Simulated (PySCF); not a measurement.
Geometry relaxation, with input and output: Ge2NH7

System: Ge2NH7.
Method: PBE0-D3(BJ)/def2-SVP geometry optimisation, gas phase (PySCF 2.14.0).

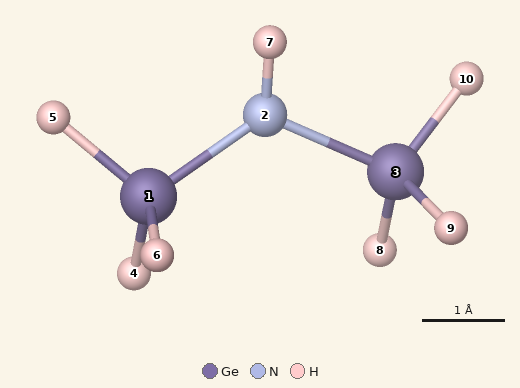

**Figure 1.** The starting structure (ball-and-stick view, seen at a tilt; atoms are numbered from 1 in the order of the input). Sticks mark near contacts.

Input
```
{"job": {"xc": "PBE0", "basis": "def2-SVP", "d3": "d3bj", "grid": 1, "shake": 0.01, "kind": "geom"}, "charge": 0, "multiplicity": 1}
Ge    -1.592560    -0.041990     0.002800
N      0.043460     0.715270    -0.058710
Ge     1.575290    -0.240040    -0.080850
H     -1.649590    -0.994130    -1.128040
H     -2.584160     1.103510    -0.194600
H     -1.912890    -0.724910     1.288520
H      0.130400     1.609380     0.412270
H      1.498300    -1.206120    -1.201850
H      1.843980    -0.985850     1.226150
H      2.698190     0.743950    -0.286750
```

The first line tells a small driver script what to run in PySCF; the rest is the geometry in Å.

Machine: 1 CPU thread, shared host.

Command:
```bash
OMP_NUM_THREADS=1 python <driver script> task.json out
```

Output
```
step   0  E = -4211.80311199  max force = 0.019416
step   1  E = -4211.80813756  max force = 0.005996
step   2  E = -4211.80870575  max force = 0.000880
step   3  E = -4211.80873875  max force = 0.001284
step   4  E = -4211.80876696  max force = 0.000840
step   5  E = -4211.80878064  max force = 0.000595
step   6  E = -4211.80881643  max force = 0.000670
step   7  E = -4211.80884076  max force = 0.000594
step   8  E = -4211.80886206  max force = 0.000410
step   9  E = -4211.80886919  max force = 0.000390
optimisation converged
```

Trajectory as extended XYZ (Å, eV, eV/Å), 10 frames, from step=0 to step=9
```
10
Properties=species:S:1:pos:R:3:forces:R:3 step=0 energy=-114609.00032
Ge   -1.5926   -0.0420    0.0028   -0.4859   0.9984  -0.0969
N     0.0435    0.7153   -0.0587    0.1828   0.5407   0.0875
Ge    1.5753   -0.2400   -0.0809    0.4311   0.2295   0.5897
H    -1.6496   -0.9941   -1.1280   -0.0880  -0.8196  -0.8353
H    -2.5842    1.1035   -0.1946   -0.2441   0.1288  -0.0402
H    -1.9129   -0.7249    1.2885   -0.1768  -0.5404   0.9084
H     0.1304    1.6094    0.4123   -0.0630   0.0653   0.0272
H     1.4983   -1.2061   -1.2019   -0.0820  -0.7526  -0.8134
H     1.8440   -0.9859    1.2262    0.0269  -0.2311   0.2921
H     2.6982    0.7440   -0.2868    0.4990   0.3809  -0.1191
10
Properties=species:S:1:pos:R:3:forces:R:3 step=1 energy=-114609.13707
Ge   -1.6386   -0.4324   -0.4044    0.1349  -0.1778   0.0519
N     0.0580    0.3071   -0.4123   -0.0688  -0.2717  -0.0273
Ge    1.6517   -0.6300   -0.4434   -0.1076  -0.0374  -0.1117
H    -1.7018   -1.4613   -1.5716    0.0266   0.2007   0.2381
H    -2.6576    0.7119   -0.6194    0.1041  -0.0820   0.0119
H    -1.9812   -1.1683    0.9400    0.0746   0.1577  -0.3083
H     0.1154    1.1868    0.0921    0.0123   0.0497   0.0221
H     1.5804   -1.6438   -1.6219   -0.0108   0.1981   0.2149
H     1.9196   -1.4172    0.8718   -0.0154   0.0702  -0.1133
H     2.7977    0.3914   -0.6623   -0.1498  -0.1075   0.0216
10
Properties=species:S:1:pos:R:3:forces:R:3 step=2 energy=-114609.15254
Ge   -1.6107   -0.4377   -0.4035   -0.0370   0.0160   0.0094
N     0.0585    0.3291   -0.4119   -0.0108  -0.0375   0.0253
Ge    1.6238   -0.6315   -0.4422    0.0453   0.0309  -0.0266
H    -1.6486   -1.4554   -1.5576    0.0086   0.0025   0.0087
H    -2.6399    0.6853   -0.6208   -0.0217   0.0100  -0.0074
H    -1.9386   -1.1717    0.9209    0.0019   0.0050  -0.0173
H     0.1169    1.2092    0.0941    0.0020  -0.0241  -0.0106
H     1.5251   -1.6298   -1.6097   -0.0129   0.0031   0.0073
H     1.8822   -1.4189    0.8644    0.0058  -0.0064   0.0129
H     2.7747    0.3656   -0.6652    0.0189   0.0005  -0.0016
10
Properties=species:S:1:pos:R:3:forces:R:3 step=3 energy=-114609.15343
Ge   -1.6289   -0.4349   -0.4023    0.0356  -0.0206  -0.0304
N     0.0564    0.2946   -0.4020    0.0023   0.0633   0.0660
Ge    1.6424   -0.6310   -0.4423   -0.0419  -0.0270  -0.0212
H    -1.6773   -1.4522   -1.5534   -0.0077  -0.0258  -0.0254
H    -2.6350    0.7077   -0.6291   -0.0013   0.0136  -0.0042
H    -1.9804   -1.1606    0.9170   -0.0107  -0.0087   0.0302
H     0.1154    1.1765    0.1001    0.0031   0.0154  -0.0058
H     1.5515   -1.6302   -1.6069    0.0032  -0.0262  -0.0222
H     1.9270   -1.4129    0.8621    0.0082  -0.0001   0.0148
H     2.7724    0.3872   -0.6746    0.0093   0.0162  -0.0019
10
Properties=species:S:1:pos:R:3:forces:R:3 step=4 energy=-114609.15420
Ge   -1.6234   -0.4359   -0.4026    0.0092  -0.0003  -0.0202
N     0.0572    0.3061   -0.3992    0.0001   0.0069   0.0432
Ge    1.6366   -0.6314   -0.4428   -0.0109  -0.0034  -0.0185
H    -1.6648   -1.4544   -1.5553    0.0005  -0.0039  -0.0006
H    -2.6363    0.7016   -0.6307    0.0019  -0.0013  -0.0025
H    -1.9730   -1.1641    0.9178   -0.0026   0.0016   0.0045
H     0.1164    1.1879    0.1032    0.0008   0.0003  -0.0052
H     1.5383   -1.6316   -1.6080   -0.0019  -0.0041   0.0004
H     1.9190   -1.4146    0.8625    0.0030   0.0045   0.0004
H     2.7736    0.3806   -0.6766   -0.0001  -0.0003  -0.0015
10
Properties=species:S:1:pos:R:3:forces:R:3 step=5 energy=-114609.15457
Ge   -1.6219   -0.4358   -0.4026   -0.0012   0.0063  -0.0163
N     0.0575    0.3084   -0.3910    0.0010  -0.0102   0.0306
Ge    1.6349   -0.6317   -0.4433    0.0013   0.0046  -0.0148
H    -1.6562   -1.4553   -1.5552    0.0028   0.0015   0.0055
H    -2.6348    0.7006   -0.6367    0.0003  -0.0041  -0.0020
H    -1.9780   -1.1637    0.9167   -0.0002   0.0041  -0.0011
H     0.1172    1.1904    0.1107   -0.0006  -0.0037  -0.0023
H     1.5280   -1.6329   -1.6075   -0.0028   0.0014   0.0053
H     1.9244   -1.4141    0.8610    0.0007   0.0042  -0.0020
H     2.7724    0.3785   -0.6838   -0.0014  -0.0042  -0.0029
10
Properties=species:S:1:pos:R:3:forces:R:3 step=6 energy=-114609.15555
Ge   -1.6206   -0.4343   -0.4024   -0.0194   0.0159  -0.0061
N     0.0584    0.3069   -0.3565    0.0050  -0.0344  -0.0013
Ge    1.6331   -0.6329   -0.4455    0.0223   0.0175  -0.0022
H    -1.6304   -1.4579   -1.5528    0.0053   0.0101   0.0146
H    -2.6269    0.7026   -0.6629   -0.0028  -0.0084  -0.0010
H    -2.0078   -1.1574    0.9113    0.0034   0.0088  -0.0091
H     0.1199    1.1899    0.1426   -0.0037  -0.0121   0.0059
H     1.4957   -1.6378   -1.6040   -0.0024   0.0101   0.0116
H     1.9562   -1.4109    0.8538   -0.0042   0.0028  -0.0056
H     2.7660    0.3759   -0.7152   -0.0035  -0.0101  -0.0067
10
Properties=species:S:1:pos:R:3:forces:R:3 step=7 energy=-114609.15621
Ge   -1.6222   -0.4317   -0.4023   -0.0219   0.0132  -0.0006
N     0.0592    0.2990   -0.3259    0.0062  -0.0305  -0.0166
Ge    1.6346   -0.6342   -0.4476    0.0253   0.0157   0.0039
H    -1.6138   -1.4596   -1.5487    0.0043   0.0097   0.0134
H    -2.6182    0.7086   -0.6871   -0.0039  -0.0070  -0.0010
H    -2.0399   -1.1472    0.9061    0.0034   0.0091  -0.0081
H     0.1220    1.1820    0.1725   -0.0041  -0.0120   0.0114
H     1.4735   -1.6421   -1.6002   -0.0012   0.0094   0.0098
H     1.9896   -1.4072    0.8461   -0.0052   0.0017  -0.0044
H     2.7588    0.3768   -0.7445   -0.0029  -0.0093  -0.0077
10
Properties=species:S:1:pos:R:3:forces:R:3 step=8 energy=-114609.15679
Ge   -1.6261   -0.4274   -0.4021   -0.0125   0.0036   0.0024
N     0.0604    0.2850   -0.2928    0.0037  -0.0079  -0.0211
Ge    1.6385   -0.6362   -0.4504    0.0146   0.0052   0.0049
H    -1.6017   -1.4613   -1.5421    0.0016   0.0040   0.0062
H    -2.6068    0.7190   -0.7145   -0.0027  -0.0025  -0.0017
H    -2.0793   -1.1305    0.9006    0.0014   0.0065  -0.0022
H     0.1247    1.1664    0.2077   -0.0020  -0.0089   0.0147
H     1.4546   -1.6476   -1.5959   -0.0002   0.0033   0.0037
H     2.0298   -1.4027    0.8363   -0.0030   0.0012  -0.0009
H     2.7496    0.3795   -0.7785   -0.0008  -0.0047  -0.0060
10
Properties=species:S:1:pos:R:3:forces:R:3 step=9 energy=-114609.15698
Ge   -1.6292   -0.4233   -0.4017   -0.0020  -0.0025   0.0032
N     0.0617    0.2747   -0.2719    0.0005   0.0091  -0.0200
Ge    1.6415   -0.6383   -0.4530    0.0022  -0.0025   0.0028
H    -1.5964   -1.4624   -1.5362    0.0000  -0.0006   0.0011
H    -2.5982    0.7279   -0.7330   -0.0005   0.0005  -0.0021
H    -2.1058   -1.1154    0.8981   -0.0005   0.0036   0.0020
H     0.1274    1.1532    0.2333    0.0003  -0.0064   0.0151
H     1.4431   -1.6523   -1.5935   -0.0006  -0.0013   0.0000
H     2.0561   -1.4000    0.8289    0.0001   0.0014   0.0012
H     2.7434    0.3801   -0.8026    0.0006  -0.0013  -0.0032
```

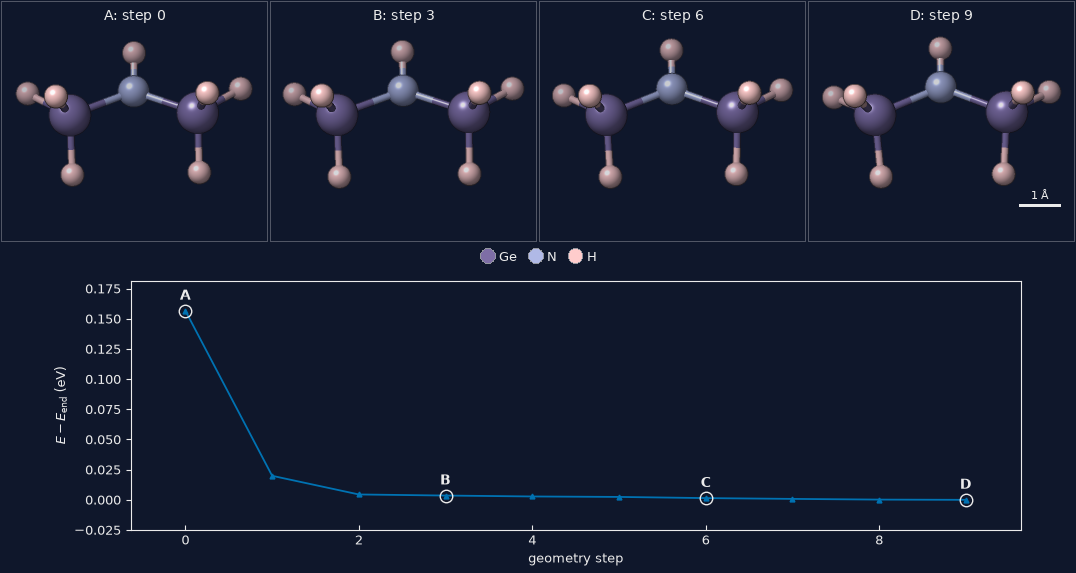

**Figure 2.** Frames of the relaxation (ball-and-stick view, seen at a tilt) above the curves, on which the letters mark them (steps are counted from 0).

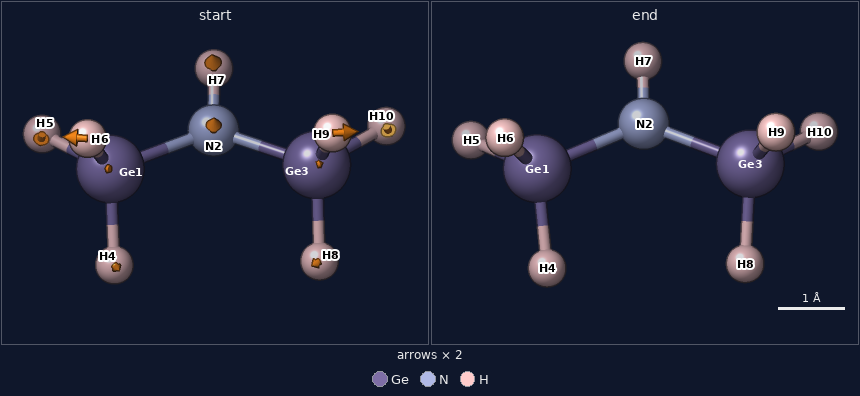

**Figure 3.** Before (left) and after (right) the relaxation, at one scale (ball-and-stick view, seen at a tilt). The orange arrows give the displacements, magnified 2 times. The energy falls by 0.157 eV in 9 geometry steps. The largest force component goes from 1 to 0.02 eV/Å. H9 moves most after the best rigid fit: 0.21 Å. By element the largest moves are H 0.21 Å, N 0.16 Å, Ge 0.06 Å. Among the contacts that change: Ge1–H4 1.479 → 1.539 Å, Ge1–H6 1.491 → 1.548 Å, Ge3–H10 1.507 → 1.541 Å, Ge1–N2 1.804 → 1.834 Å. Among the angles that change: Ge1–N2–Ge3 123.2° → 126.7°, N2–Ge1–H5 105.6° → 108.1°. (Atoms are counted from 1 in the order of the input.)

Results in brief

| quantity | value |
| --- | --- |
| outcome | converged |
| total energy | −4211.808869 hartree |
| dipole moment | 0.67 D |
| point group | Cs |
| wall time | 55 s |
| peak memory | 0.48 GiB |

Hardware: one thread of Arm Neoverse V1. The machine was shared with other jobs.
